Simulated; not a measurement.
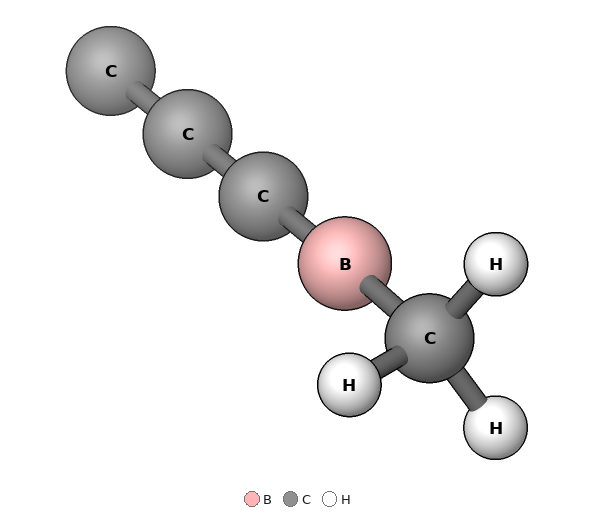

Computed geometry: PBE0-D4/def2-TZVP optimisation. No frequency run is at hand to confirm it as a minimum. Level of theory: RKS PBE0-D4/def2-TZVPP.

Computed properties:

The species is C₄H₃B.
- HOMO energy (Kohn–Sham orbital): −6.30 eV
- LUMO energy (Kohn–Sham orbital): −4.68 eV
- HOMO–LUMO gap: 1.63 eV
- dispersion correction: −11.4 kJ/mol

The PBE0-D4/def2-TZVPP run behind this (8 atoms in its input) took 14 s on 2 threads of Arm Neoverse V1. The host was shared, so the time is rough. The program was a development build.
